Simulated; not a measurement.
# Mg on Mo(100): change of the work function, part 2 of 4

Aim: the work function of Mo(100) at several coverages of Mg (hollow site), and the dipole that each adsorbate carries.

Plane-wave DFT, PBE, built-in PAW.

So far, work function, upper face (eV): step 2 (the clean slab) 3.83.

### 3. The covered slab, k-mesh 4×4×1, coverage 0.111 ML

System of this step: Mg/Mo(100). The cell holds 37 atoms: 36 Mo and 1 Mg. Cell: a = 9.450 Å, b = 9.450 Å, c = 24.666 Å, α = 90.0°, β = 90.0°, γ = 90.0°. Vacuum lies along c.

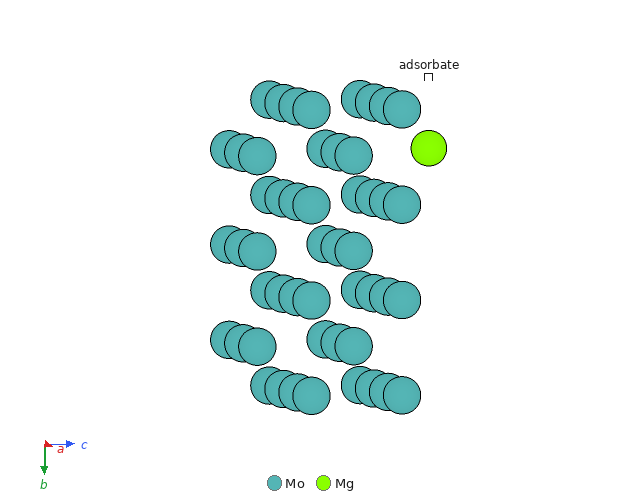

The cell of this step (molybdenum teal, magnesium green). Some periodic images of atoms are drawn too.

The clean slab as it ended is repeated in the plane and the adsorbate is set on one face; the cell's size fixes the coverage, and the k-mesh shrinks with it to keep the sampling density about even. Adsorbate and upper layers relax, since the dipole depends on the height.

Input file input.yaml:

```yaml
crystal:
  lattice:
    - [9.45, 0.0, 0.0]
    - [0.0, 9.45, 0.0]
    - [0.0, 0.0, 24.6655322503]
  atoms:
    - { symbol: Mo, position: [0.1666666667, 0.1666666667, 0.3648816457] }
    - { symbol: Mo, position: [0.0, 0.0, 0.4287359337] }
    - { symbol: Mo, position: [0.1666666667, 0.1666666667, 0.495305421] }
    - { symbol: Mo, position: [0.0, 0.0, 0.5513295289] }
    - { symbol: Mo, position: [0.1666666667, 0.5, 0.3648816457] }
    - { symbol: Mo, position: [0.0, 0.3333333333, 0.4287359337] }
    - { symbol: Mo, position: [0.1666666667, 0.5, 0.495305421] }
    - { symbol: Mo, position: [0.0, 0.3333333333, 0.5513295289] }
    - { symbol: Mo, position: [0.1666666667, 0.8333333333, 0.3648816457] }
    - { symbol: Mo, position: [0.0, 0.6666666667, 0.4287359337] }
    - { symbol: Mo, position: [0.1666666667, 0.8333333333, 0.495305421] }
    - { symbol: Mo, position: [0.0, 0.6666666667, 0.5513295289] }
    - { symbol: Mo, position: [0.5, 0.1666666667, 0.3648816457] }
    - { symbol: Mo, position: [0.3333333333, 0.0, 0.4287359337] }
    - { symbol: Mo, position: [0.5, 0.1666666667, 0.495305421] }
    - { symbol: Mo, position: [0.3333333333, 0.0, 0.5513295289] }
    - { symbol: Mo, position: [0.5, 0.5, 0.3648816457] }
    - { symbol: Mo, position: [0.3333333333, 0.3333333333, 0.4287359337] }
    - { symbol: Mo, position: [0.5, 0.5, 0.495305421] }
    - { symbol: Mo, position: [0.3333333333, 0.3333333333, 0.5513295289] }
    - { symbol: Mo, position: [0.5, 0.8333333333, 0.3648816457] }
    - { symbol: Mo, position: [0.3333333333, 0.6666666667, 0.4287359337] }
    - { symbol: Mo, position: [0.5, 0.8333333333, 0.495305421] }
    - { symbol: Mo, position: [0.3333333333, 0.6666666667, 0.5513295289] }
    - { symbol: Mo, position: [0.8333333333, 0.1666666667, 0.3648816457] }
    - { symbol: Mo, position: [0.6666666667, 0.0, 0.4287359337] }
    - { symbol: Mo, position: [0.8333333333, 0.1666666667, 0.495305421] }
    - { symbol: Mo, position: [0.6666666667, 0.0, 0.5513295289] }
    - { symbol: Mo, position: [0.8333333333, 0.5, 0.3648816457] }
    - { symbol: Mo, position: [0.6666666667, 0.3333333333, 0.4287359337] }
    - { symbol: Mo, position: [0.8333333333, 0.5, 0.495305421] }
    - { symbol: Mo, position: [0.6666666667, 0.3333333333, 0.5513295289] }
    - { symbol: Mo, position: [0.8333333333, 0.8333333333, 0.3648816457] }
    - { symbol: Mo, position: [0.6666666667, 0.6666666667, 0.4287359337] }
    - { symbol: Mo, position: [0.8333333333, 0.8333333333, 0.495305421] }
    - { symbol: Mo, position: [0.6666666667, 0.6666666667, 0.5513295289] }
    - { symbol: Mg, position: [0.1666666667, 0.1666666667, 0.6351183543] }
kpoints:
  mp_grid: { grid: [4, 4, 1] }
hamiltonian:
  xc: pbe
scf:
  occupations: { method: fermi_dirac, width: 0.1 }
  convergence: { dr2_threshold: 1.0e-08 }
efield:
  axis: 3
  dipole_correction: true
  ramp_position: 0.97
  ramp_width: 0.06
relax:
  f_tol: 0.02
  max_steps: 60
  constraints:
    - { sites: [0, 1, 4, 5, 8, 9, 12, 13, 16, 17, 20, 21, 24, 25, 28, 29, 32, 33] }
output:
  write_potential: true
  write_density: true
  volumetric_format: npy
```

The run is started by

```
> dft run input.yaml --threads 4 --pin off --max-ram 16384MiB --backend cpu --events-out ev --progress --plain --runs-dir out
```

Numbers of over 12 decimals in the logs are rounded to 6 here.

Log:

```text
[...]
Crystal: 37 atoms, lattice volume = 2202.694 Å³
Basis set: ecut = 420 eV, 43003 PW (Γ), exchange–correlation on 128×128×360 points (8 copies of the dense FFT grid, shifted against one another)
Bands: 309, of which v1, the nominal top of the filled ones, is band 257 counted from 1 (256 counted from 0)
Symmetry: 8 space group operations
[...]
k-points: 6 of 16
[...]
SCF iter   1: F=—  HF=-180304.437977 eV  |F-HF|=—  |Δ(HF+E_count)|=         —  Δρ=7.21e-3  dr2=3.02e0  ethr=1.77e-3  p=0.227 e·Å  D=1.86e-2 V/Å  ΔV_dip=-0.46 eV  dr2_dipole=4.15e-1  V_vac-E_F(+/−)=3.77/4.23 eV  ⟨swp⟩=9.8  Hψ=8892  notcnv=0
[...]
SCF iter  11: F=-180304.166308 eV  HF=-180304.166308 eV  |F-HF|=1.10e-8  |Δ(HF+E_count)|=   2.04e-8  Δρ=2.24e-7  dr2=2.06e-9  ethr=1.95e-12  p=0.101 e·Å  D=8.32e-3 V/Å  ΔV_dip=-0.21 eV  dr2_dipole=4.38e-11  V_vac-E_F(+/−)=3.66/3.86 eV  ⟨swp⟩=10.3  Hψ=12284  notcnv=0
SCF 1 converged in 11 iterations: F = -180304.166308 eV  dr2 = 2.06e-9
[...]
relax step   1: F+E_penalty+E_count = -180304.16630770 eV  Δ(F+E_penalty+E_count) = +0.000e0 eV  max|allowed force component| = 7.057e-1 eV/Å  Δτ_max = 0.0000 Å  (11 SCF iters, accepted)
[...]
SCF iter  10: F=-180304.268441 eV  HF=-180304.268441 eV  |F-HF|=6.23e-9  |Δ(HF+E_count)|=   1.46e-8  Δρ=2.62e-7  dr2=3.22e-9  ethr=1.95e-12  p=0.065 e·Å  D=5.37e-3 V/Å  ΔV_dip=-0.13 eV  dr2_dipole=1.08e-12  V_vac-E_F(+/−)=3.73/3.86 eV  ⟨swp⟩=10.7  Hψ=12584  notcnv=0
SCF 2 converged in 10 iterations: F = -180304.268441 eV  dr2 = 3.22e-9
relax step   2: F+E_penalty+E_count = -180304.26844119 eV  Δ(F+E_penalty+E_count) = -1.021e-1 eV  max|allowed force component| = 3.321e-1 eV/Å  Δτ_max = 0.1635 Å  (10 SCF iters, accepted)
SCF iter   1: F=—  HF=-180304.291144 eV  |F-HF|=—  |Δ(HF+E_count)|=         —  Δρ=1.21e-3  dr2=1.34e-1  ethr=4.01e-4  p=0.065 e·Å  D=5.37e-3 V/Å  ΔV_dip=-0.13 eV  dr2_dipole=2.02e-2  V_vac-E_F(+/−)=3.74/3.87 eV  ⟨swp⟩=6.0  Hψ=4149  notcnv=0
[...]
SCF iter  10: F=-180304.288544 eV  HF=-180304.288544 eV  |F-HF|=6.00e-9  |Δ(HF+E_count)|=   3.89e-8  Δρ=2.21e-7  dr2=1.99e-9  ethr=1.95e-12  p=0.041 e·Å  D=3.41e-3 V/Å  ΔV_dip=-0.08 eV  dr2_dipole=8.01e-12  V_vac-E_F(+/−)=3.78/3.86 eV  ⟨swp⟩=10.3  Hψ=12344  notcnv=0
SCF 3 converged in 10 iterations: F = -180304.288544 eV  dr2 = 1.99e-9
relax step   3: F+E_penalty+E_count = -180304.28854450 eV  Δ(F+E_penalty+E_count) = -2.010e-2 eV  max|allowed force component| = 2.333e-1 eV/Å  Δτ_max = 0.1704 Å  (10 SCF iters, accepted)
[...]
relax step   4: F+E_penalty+E_count = -180304.29585848 eV  Δ(F+E_penalty+E_count) = -7.314e-3 eV  max|allowed force component| = 2.176e-2 eV/Å  Δτ_max = 0.0679 Å  (9 SCF iters, accepted)
SCF iter   1: F=—  HF=-180304.295435 eV  |F-HF|=—  |Δ(HF+E_count)|=         —  Δρ=2.74e-4  dr2=2.47e-3  ethr=3.77e-6  p=0.051 e·Å  D=4.16e-3 V/Å  ΔV_dip=-0.10 eV  dr2_dipole=1.00e-4  V_vac-E_F(+/−)=3.76/3.86 eV  ⟨swp⟩=2.7  Hψ=3156  notcnv=0
[...]
SCF iter   8: F=-180304.296655 eV  HF=-180304.296655 eV  |F-HF|=2.56e-9  |Δ(HF+E_count)|=   1.76e-8  Δρ=1.52e-7  dr2=8.86e-10  ethr=1.95e-12  p=0.048 e·Å  D=3.92e-3 V/Å  ΔV_dip=-0.10 eV  dr2_dipole=8.81e-12  V_vac-E_F(+/−)=3.77/3.86 eV  ⟨swp⟩=10.0  Hψ=11902  notcnv=0
SCF 5 converged in 8 iterations: F = -180304.296655 eV  dr2 = 8.86e-10
relax step   5: F+E_penalty+E_count = -180304.29665539 eV  Δ(F+E_penalty+E_count) = -7.969e-4 eV  max|allowed force component| = 1.972e-2 eV/Å  Δτ_max = 0.0123 Å  (8 SCF iters, accepted)
NSCF: frozen V_eff on 6 k-points
[...]
SCF converged after 8 iterations
Free energy (F): -180304.296655 eV
[...]
Internal energy: -180302.795807 eV  (E = F + TS)
E sigma→0 (E₀):  -180303.546231 eV
Entropy (-TS):   -1.500848 eV (-40.563 meV/atom)
Fermi energy:    2.651773 eV
Dipole field:    D = 0.003916 V/Å  (p = 0.047670 e·Å, saw-weighted, corrected)
Work function:   Φ+ = 3.7675 eV   Φ− = 3.8641 eV
[...]
--- Forces (eV/Å), atoms counted from 1 ---
  atom   1  Mo    -0.00000000     0.00000000     1.69616063
  atom   2  Mo     0.06202881     0.06202881    -1.60104634
  atom   3  Mo    -0.00000000     0.00000000    -0.00637434
  atom   4  Mo    -0.00803998    -0.00803998     0.00616566
  atom   5  Mo     0.00000000     0.00820357     1.64436797
  atom   6  Mo     0.06202881    -0.06202881    -1.60104634
  atom   7  Mo     0.00000000     0.00736208     0.00347524
  atom   8  Mo    -0.00803998     0.00803998     0.00616566
  atom   9  Mo     0.00000000    -0.00820357     1.64436797
  atom  10  Mo     0.06757012     0.00000000    -1.64022368
  atom  11  Mo     0.00000000    -0.00736208     0.00347524
  atom  12  Mo     0.01971593     0.00000000    -0.00118877
  atom  13  Mo     0.00820357     0.00000000     1.64436797
  atom  14  Mo    -0.06202881     0.06202881    -1.60104634
  atom  15  Mo     0.00736208     0.00000000     0.00347524
  atom  16  Mo     0.00803998    -0.00803998     0.00616566
  atom  17  Mo     0.00015789     0.00015789     1.61367580
  atom  18  Mo    -0.06202881    -0.06202881    -1.60104634
  atom  19  Mo    -0.00844917    -0.00844917     0.00179453
  atom  20  Mo     0.00803998     0.00803998     0.00616566
  atom  21  Mo     0.00015789    -0.00015789     1.61367580
  atom  22  Mo    -0.06757012     0.00000000    -1.64022368
  atom  23  Mo    -0.00844917     0.00844917     0.00179453
  atom  24  Mo    -0.01971593     0.00000000    -0.00118877
  atom  25  Mo    -0.00820357     0.00000000     1.64436797
  atom  26  Mo     0.00000000     0.06757012    -1.64022368
  atom  27  Mo    -0.00736208     0.00000000     0.00347524
  atom  28  Mo     0.00000000     0.01971593    -0.00118877
  atom  29  Mo    -0.00015789     0.00015789     1.61367580
  atom  30  Mo     0.00000000    -0.06757012    -1.64022368
  atom  31  Mo     0.00844917    -0.00844917     0.00179453
  atom  32  Mo     0.00000000    -0.01971593    -0.00118877
  atom  33  Mo    -0.00015789    -0.00015789     1.61367580
  atom  34  Mo    -0.00000000     0.00000000    -1.80467826
  atom  35  Mo     0.00844917     0.00844917     0.00179453
  atom  36  Mo    -0.00000000     0.00000000     0.00668649
  atom  37  Mg    -0.00000000     0.00000000     0.00012282
  max |Σ_I F_I| component: 1.11e-6 eV/Å
--- Band table (eV; the first three rows and the last of 6) ---
  k-point 0: bands = [... 253 lower, 2.5496, 2.5522, 2.5522, 2.5840, 2.6273, 2.7291, 2.7291, 2.8279, ... 48 higher]
  k-point 1: bands = [... 253 lower, 2.4578, 2.4892, 2.5432, 2.6949, 2.7009, 2.7081, 2.7499, 2.7709, ... 48 higher]
  k-point 2: bands = [... 253 lower, 2.5078, 2.5090, 2.5162, 2.6321, 2.6509, 2.7175, 2.7936, 2.8785, ... 48 higher]
  k-point 5: bands = [... 253 lower, 2.4465, 2.4721, 2.5682, 2.6665, 2.6665, 2.6905, 2.7320, 2.7320, ... 48 higher]
--- Relaxed structure (5 steps of the walk, 5 accepted, 0 SCFs on fresh bases) ---
  F+E_penalty+E_count = -180304.29665539 eV   max|allowed force component| = 1.972e-2 eV/Å
  atoms:
    - { symbol: Mo, position: [0.166667, 0.166667, 0.364882] }
    - { symbol: Mo, position: [1.6666659794015232e-11, 1.6666659794015232e-11, 0.428736] }
    - { symbol: Mo, position: [0.166667, 0.166667, 0.495680] }
    - { symbol: Mo, position: [-0.00357897, -0.00357897, 0.551967] }
    - { symbol: Mo, position: [0.166667, 0.500000, 0.364882] }
    - { symbol: Mo, position: [1.6666659794015232e-11, 0.333333, 0.428736] }
    - { symbol: Mo, position: [0.166667, 0.499234, 0.495100] }
    - { symbol: Mo, position: [-0.00357897, 0.336912, 0.551967] }
    - { symbol: Mo, position: [0.166667, 0.833333, 0.364882] }
    - { symbol: Mo, position: [1.6666659794015232e-11, 0.666667, 0.428736] }
    - { symbol: Mo, position: [0.166667, 0.834099, 0.495100] }
    - { symbol: Mo, position: [0.000480609, 0.666667, 0.551141] }
    - { symbol: Mo, position: [0.500000, 0.166667, 0.364882] }
    - { symbol: Mo, position: [0.333333, 1.6666659794015232e-11, 0.428736] }
    - { symbol: Mo, position: [0.499234, 0.166667, 0.495100] }
    - { symbol: Mo, position: [0.336912, -0.00357897, 0.551967] }
    - { symbol: Mo, position: [0.500000, 0.500000, 0.364882] }
    - { symbol: Mo, position: [0.333333, 0.333333, 0.428736] }
    - { symbol: Mo, position: [0.500841, 0.500841, 0.494901] }
    - { symbol: Mo, position: [0.336912, 0.336912, 0.551967] }
    - { symbol: Mo, position: [0.500000, 0.833333, 0.364882] }
    - { symbol: Mo, position: [0.333333, 0.666667, 0.428736] }
    - { symbol: Mo, position: [0.500841, 0.832492, 0.494901] }
    - { symbol: Mo, position: [0.332853, 0.666667, 0.551141] }
    - { symbol: Mo, position: [0.833333, 0.166667, 0.364882] }
    - { symbol: Mo, position: [0.666667, 1.6666659794015232e-11, 0.428736] }
    - { symbol: Mo, position: [0.834099, 0.166667, 0.495100] }
    - { symbol: Mo, position: [0.666667, 0.000480609, 0.551141] }
    - { symbol: Mo, position: [0.833333, 0.500000, 0.364882] }
    - { symbol: Mo, position: [0.666667, 0.333333, 0.428736] }
    - { symbol: Mo, position: [0.832492, 0.500841, 0.494901] }
    - { symbol: Mo, position: [0.666667, 0.332853, 0.551141] }
    - { symbol: Mo, position: [0.833333, 0.833333, 0.364882] }
    - { symbol: Mo, position: [0.666667, 0.666667, 0.428736] }
    - { symbol: Mo, position: [0.832492, 0.832492, 0.494901] }
    - { symbol: Mo, position: [0.666667, 0.666667, 0.550718] }
    - { symbol: Mg, position: [0.166667, 0.166667, 0.623835] }
```

It took 13 min on 4 threads of Arm Neoverse V1, shared host; peak memory 11 GiB; 53 min of CPU time.

Step by step:

```
step  energy less that of the first step (eV)  largest force component (eV/Å)
   1                                   0.0000                          0.7057
   2                                  -0.1021                          0.3321
   3                                  -0.1222                          0.2333
   4                                  -0.1295                          0.0218
   5                                  -0.1303                          0.0197
```

The run keeps the 8 symmetry operations that it works with, so distortions that break them were not tested.

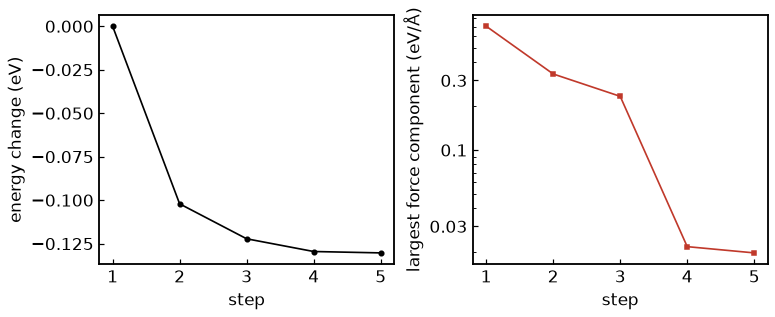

Energy and largest force along the relaxation.

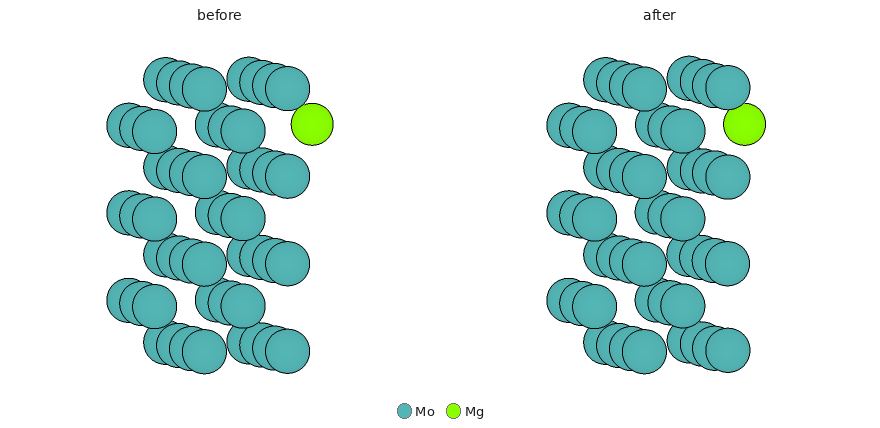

Before and after, at one scale.

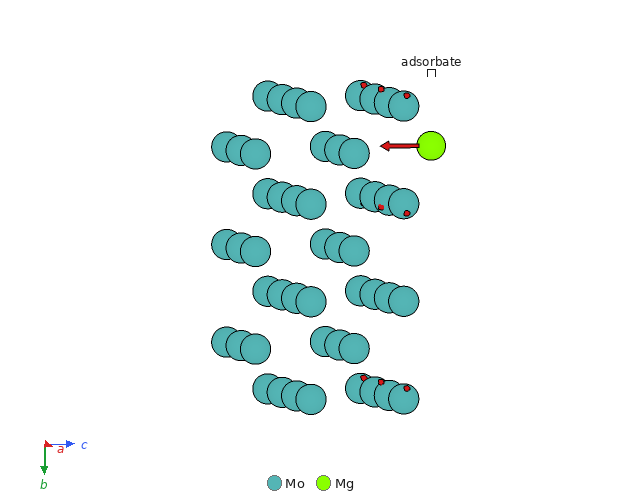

Displacements in the relaxation, exaggerated; the longest in the cell stands for 0.28 Å. Some periodic images of atoms are drawn too.

The atoms that moved most (Å):

| atom | dx | dy | dz | length |
| --- | --- | --- | --- | --- |
| Mg37 | 0.000 | 0.000 | -0.278 | 0.278 |
| Mo4 | -0.034 | -0.034 | 0.016 | 0.050 |
| Mo16 | 0.034 | -0.034 | 0.016 | 0.050 |
| Mo8 | -0.034 | 0.034 | 0.016 | 0.050 |
| Mo20 | 0.034 | 0.034 | 0.016 | 0.050 |
| Mo36 | 0.000 | 0.000 | -0.015 | 0.015 |
| Mo35 | -0.008 | -0.008 | -0.010 | 0.015 |
| Mo23 | 0.008 | -0.008 | -0.010 | 0.015 |

Final coordinates:

```cif
data_structure
_symmetry_space_group_name_H-M 'P 1'
_symmetry_Int_Tables_number 1
_cell_length_a 9.4500
_cell_length_b 9.4500
_cell_length_c 24.6655
_cell_angle_alpha 90.000
_cell_angle_beta 90.000
_cell_angle_gamma 90.000
_cell_volume 2202.69
loop_
_atom_site_label
_atom_site_type_symbol
_atom_site_fract_x
_atom_site_fract_y
_atom_site_fract_z
_atom_site_occupancy
Mo1 Mo 0.16667 0.16667 0.36488 1
Mo2 Mo 0.00000 0.00000 0.42874 1
Mo3 Mo 0.16667 0.16667 0.49568 1
Mo4 Mo 0.99642 0.99642 0.55197 1
Mo5 Mo 0.16667 0.50000 0.36488 1
Mo6 Mo 0.00000 0.33333 0.42874 1
Mo7 Mo 0.16667 0.49923 0.49510 1
Mo8 Mo 0.99642 0.33691 0.55197 1
Mo9 Mo 0.16667 0.83333 0.36488 1
Mo10 Mo 0.00000 0.66667 0.42874 1
Mo11 Mo 0.16667 0.83410 0.49510 1
Mo12 Mo 0.00048 0.66667 0.55114 1
Mo13 Mo 0.50000 0.16667 0.36488 1
Mo14 Mo 0.33333 0.00000 0.42874 1
Mo15 Mo 0.49923 0.16667 0.49510 1
Mo16 Mo 0.33691 0.99642 0.55197 1
Mo17 Mo 0.50000 0.50000 0.36488 1
Mo18 Mo 0.33333 0.33333 0.42874 1
Mo19 Mo 0.50084 0.50084 0.49490 1
Mo20 Mo 0.33691 0.33691 0.55197 1
Mo21 Mo 0.50000 0.83333 0.36488 1
Mo22 Mo 0.33333 0.66667 0.42874 1
Mo23 Mo 0.50084 0.83249 0.49490 1
Mo24 Mo 0.33285 0.66667 0.55114 1
Mo25 Mo 0.83333 0.16667 0.36488 1
Mo26 Mo 0.66667 0.00000 0.42874 1
Mo27 Mo 0.83410 0.16667 0.49510 1
Mo28 Mo 0.66667 0.00048 0.55114 1
Mo29 Mo 0.83333 0.50000 0.36488 1
Mo30 Mo 0.66667 0.33333 0.42874 1
Mo31 Mo 0.83249 0.50084 0.49490 1
Mo32 Mo 0.66667 0.33285 0.55114 1
Mo33 Mo 0.83333 0.83333 0.36488 1
Mo34 Mo 0.66667 0.66667 0.42874 1
Mo35 Mo 0.83249 0.83249 0.49490 1
Mo36 Mo 0.66667 0.66667 0.55072 1
Mg37 Mg 0.16667 0.16667 0.62383 1
```

This step gave:

```
energy at zero smearing        : -180303.5462 eV
work function, upper face      : 3.768 eV
work function, lower face      : 3.864 eV
dipole along the normal        : 0.04767 e·Å
step between the vacuum levels : -0.09659 eV
```

Running mean over 1.575 Å of the planar mean; the ramp of the sawtooth is left out. Electron's electrostatic potential energy less the Fermi level against z:

| z (Å) | electron's electrostatic potential energy less the Fermi level (eV) |
| --- | --- |
| 4 | 3.86 |
| 5 | 3.85 |
| 6 | 3.78 |
| 7 | 3.15 |
| 8 | -2.54 |
| 9 | -11.4 |
| 10 | -12.3 |
| 11 | -12.1 |
| 12 | -12.7 |
| 13 | -14.4 |
| 14 | -9.35 |
| 15 | 0.299 |
| 16 | 2.80 |
| 17 | 3.62 |
| 18 | 3.75 |
| 19 | 3.77 |
| 20 | 3.77 |
| 21 | 3.77 |

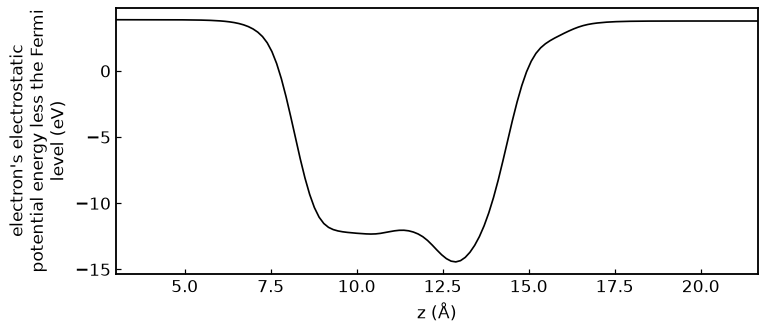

Electron's electrostatic potential energy less the Fermi level against z.

The relaxation took 5 steps and lowered the energy by 0.13 eV; the largest force on the free atoms ends at 0.020 eV/Å.

The covered face has 3.77 eV, -0.06 eV against the clean one; the bare back face has moved by +0.00 eV, a measure of how thin the slab is.

(Continued in part 3 of 4.)

[Logs are printed without paths, hosts, clocks, repeated set-up lines and the standing remarks that a program may print on its own settings, such as how far it seeks lower states.]

[Hosts, paths, dates, database ids (printed as entryN), source tags and the programs' standing remarks are cut or masked in the printed files.]

[Maps of the electrostatic potential energy from the program leave out the sawtooth potential of an applied field or a dipole correction, so their vacuum need not be flat; planar profiles and work functions include it.]
